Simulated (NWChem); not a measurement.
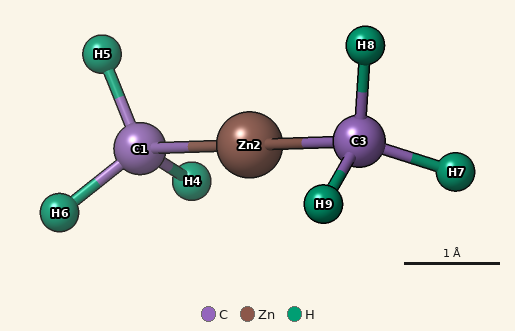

**Figure 1.** The structure as given in the input (ball-and-stick view, seen at a tilt; atoms are numbered from 1 in the order of the input). Sticks mark near contacts.

## Optimise calculation of C₂H₆Zn

- system: C₂H₆Zn, SMILES [CH3][Zn][CH3]
- method: PBE0/def2-SVP, RKS, dispersion D3(BJ) (NWChem 7.3.0)

The geometry comes from this level: PBE0-D4/def2-TZVP.

Input file
```
echo
start input
title "C2H6Zn optimise"
memory stack 880 mb heap 220 mb global 1100 mb

geometry units angstroms
  C       -0.934300       1.300600      -1.087000
  Zn       0.010100      -0.005000      -0.002000
  C        0.954000      -1.310800       1.083200
  H       -1.806900       0.853700      -1.571000
  H       -0.287700       1.703200      -1.871400
  H       -1.283400       2.139700      -0.479300
  H        0.467300      -2.288700       1.035600
  H        1.985500      -1.434900       0.742600
  H        0.983900      -1.004000       2.132200
end

basis spherical bse
  * library def2-SVP
end

dft
  xc pbe0
  disp vdw 4
  grid fine
  convergence energy 1e-07
  maxiter 100
  mulliken
  print low
end

driver
  maxiter 60
end

freq
  temp 3 298.15 400 700
end

task dft optimize
task dft frequencies
```

Run on 1 thread of AMD EPYC (Zen 5), 32 GiB of memory available, shared host.

Launch command:
```bash
nwchem input.nw > input.out
```

Log
```
============================== echo of input deck ==============================
echo
start input
title "C2H6Zn optimise"
memory stack 880 mb heap 220 mb global 1100 mb

geometry units angstroms
  C       -0.934300       1.300600      -1.087000
  Zn       0.010100      -0.005000      -0.002000
  C        0.954000      -1.310800       1.083200
  H       -1.806900       0.853700      -1.571000
  H       -0.287700       1.703200      -1.871400
  H       -1.283400       2.139700      -0.479300
  H        0.467300      -2.288700       1.035600
  H        1.985500      -1.434900       0.742600
  H        0.983900      -1.004000       2.132200
end

basis spherical bse
  * library def2-SVP
end

dft
  xc pbe0
  disp vdw 4
  grid fine
  convergence energy 1e-07
  maxiter 100
  mulliken
  print low
end

driver
  maxiter 60
end

freq
  temp 3 298.15 400 700
end

task dft optimize
task dft frequencies
================================================================================

             Northwest Computational Chemistry Package (NWChem) 7.3.0
             --------------------------------------------------------

           Job information
           ---------------

    nwchem branch   = 7.3.0
    use scalapack   = T
    input           = input.nw
    prefix          = input.
    data base       = ./input.db
    status          = startup
    nproc           =        1

           Memory information
           ------------------

    heap     =     28835836 doubles =      220.0 Mbytes
    stack    =    115343361 doubles =      880.0 Mbytes
    global   =    144179200 doubles =     1100.0 Mbytes (distinct from heap & stack)
    total    =    288358397 doubles =     2200.0 Mbytes
    verify   = yes
    hardfail = no

           Directory information
           ---------------------

  0 permanent = .
  0 scratch   = .

                                NWChem Input Module
                                -------------------

                                  C2H6Zn optimise
                                  ---------------

 Scaling coordinates for geometry "geometry" by  1.889725989
 (inverse scale =  0.529177249)

 C3H symmetry detected
  atom =                     9
  op   =                     5
  xnew     -1.8872915350473338      -0.39016762782866465        4.4160569536613279
 ------------------------------------------------------------------------
 sym_map: no match for 1000*op+atom                 5009
 ------------------------------------------------------------------------
 ------------------------------------------------------------------------
  current input line :
    16: end
 ------------------------------------------------------------------------
 ------------------------------------------------------------------------
 There is an error in the input file
 ------------------------------------------------------------------------

0:sym_map: no match for 1000*op+atom:Received an Error in Communication
  Errorcode: 5009
```

What the run reported

```csv
quantity,value
outcome,refused by the program
```

What went wrong

The program refused the input: “sym_map: no match for 1000*op+atom”

The NWChem run behind this (9 atoms in its input) lasted 0.5 s of wall time on one thread of AMD EPYC 9R45 (Zen 5). The machine was shared with other jobs, which can slow a run.
